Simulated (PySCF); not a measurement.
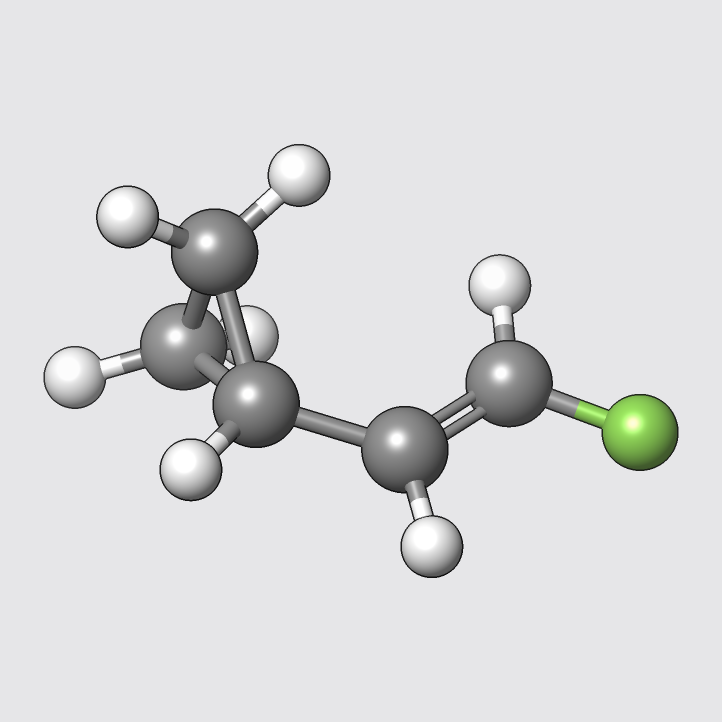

Double and triple bonds are drawn as two and three sticks. Colours: fluorine green, carbon grey, hydrogen white.

Computed geometry: PBE0-D3(BJ)/def2-SVP optimisation. No frequency run is at hand to confirm it as a minimum.

**What is the molecular formula?**

C5H7F, 13 atoms: 5 carbon, 7 hydrogen and 1 fluorine.

**Name some functional groups or characteristic bonds that it holds.**

Among them: alkene, C–F bond.

**How many bonds of each kind are drawn?**

7 C–H, 5 C–C, 1 C–F.

The parts below concern this one geometry. Atoms keep their numbers from picture to picture.

Shape

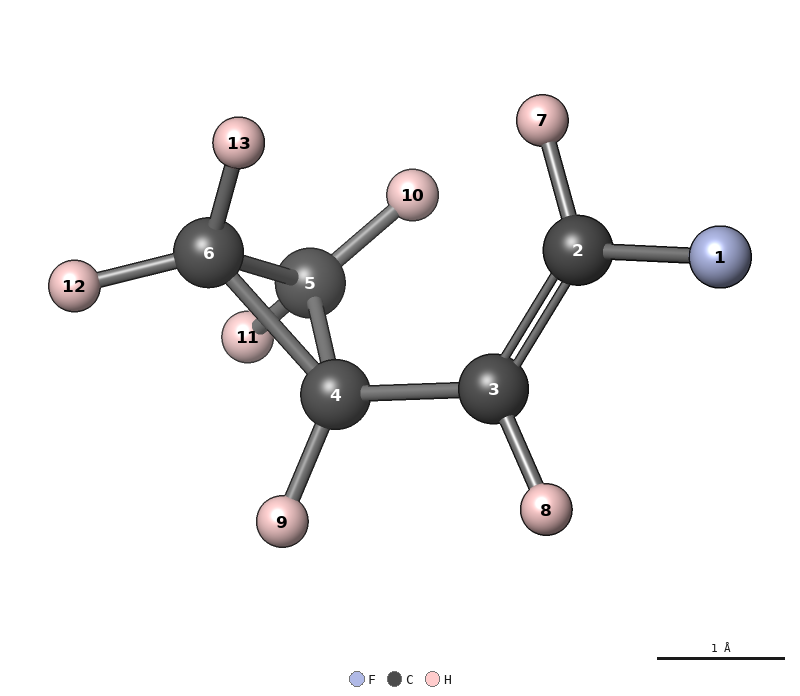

The atoms are numbered. No frequency run is at hand to confirm it as a minimum.

List the bonds and their lengths.

| bond | length (Å) | order |
| --- | --- | --- |
| F1–C2 | 1.334 | single |
| C2–C3 | 1.331 | double |
| C2–H7 | 1.095 | single |
| C3–C4 | 1.483 | single |
| C3–H8 | 1.094 | single |
| C4–C5 | 1.510 | single |
| C4–C6 | 1.508 | single |
| C4–H9 | 1.093 | single |
| C5–C6 | 1.493 | single |
| C5–H10 | 1.094 | single |
| C5–H11 | 1.093 | single |
| C6–H12 | 1.093 | single |
| C6–H13 | 1.094 | single |

NMR shielding

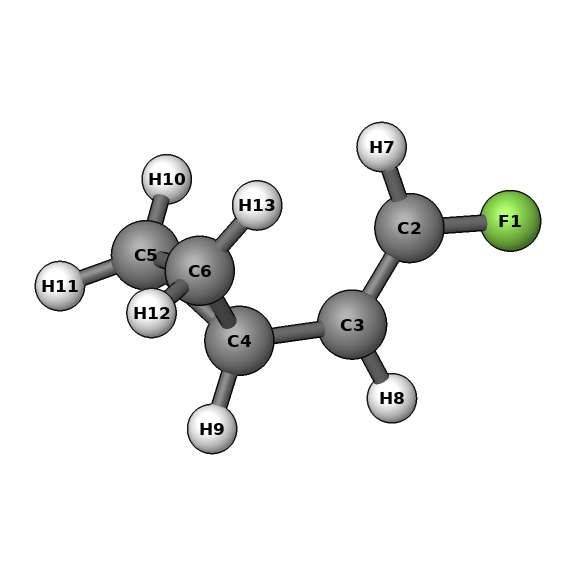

No frequency run is at hand to confirm it as a minimum. Method: GIAO mPW1PW91/pcSseg-1 NMR shielding, non-relativistic, gas phase (PySCF 2.14.0). Principal shieldings σ11 ≤ σ22 ≤ σ33, span Ω = σ33 − σ11, skew κ = 3(σiso − σ22)/Ω.

Give the shielding tensors of the F atoms.

```csv
atom,σ11,σ22,σ33,σiso,Ω,κ
F1,226.3,292.3,413.3,310.6,187.0,0.29
```

Shieldings and span in ppm.

Charges

The questions are on Hirshfeld charges. No frequency run is at hand to confirm it as a minimum. Method: PBE0/pcSseg-0, gas phase (PySCF 2.14.0).

**Which atom carries the highest charge (most positive or least negative)?**

H7, H8, H11, H12 (0.05 e).

**And the lowest?**

F1 (−0.09 e).

Give the Hirshfeld charges atom by atom.

```tsv
atom	value (e)
F1	−0.09
C2	0.03
C3	−0.07
C4	−0.03
C5	−0.08
C6	−0.08
H7	0.05
H8	0.05
H9	0.04
H10	0.04
H11	0.05
H12	0.05
H13	0.04
```

Levels of theory compared

No frequency run is at hand to confirm it as a minimum. Program: PySCF 2.14.0.

Compare dipole (D) at these levels: B3LYP/pcSseg-1; LC-wPBE/pcSseg-1; OPBE/pcSseg-1; PBE0/6-31G; PBE0/pcSseg-0; WP04/pcSseg-1; ωB97X-D/pcSseg-1.

| level | dipole (D) |
| --- | --- |
| B3LYP/pcSseg-1 | 1.83 |
| LC-wPBE/pcSseg-1 | 1.84 |
| OPBE/pcSseg-1 | 1.63 |
| PBE0/6-31G | 2.05 |
| PBE0/pcSseg-0 | 2.00 |
| WP04/pcSseg-1 | 2.04 |
| ωB97X-D/pcSseg-1 | 1.89 |

Cost: 9 timed runs behind this (inputs of 13 atoms) took 5.4 to 47 s of wall time each (median 11 s), on one thread of Arm Neoverse V1. For example: PBE0/pcSseg-0 NMR shielding, 5.4 s; mPW1PW91/pcSseg-1 NMR shielding, 11 s; WP04/pcSseg-1 NMR shielding, 11 s; wB97X-D/pcSseg-1 NMR shielding, 14 s; OPBE/pcSseg-1 NMR shielding, 18 s; PBE0-D3(BJ)/def2-SVP geometry optimisation, 47 s. This isn't a like-for-like benchmark. The hosts were shared, so the times are rough.
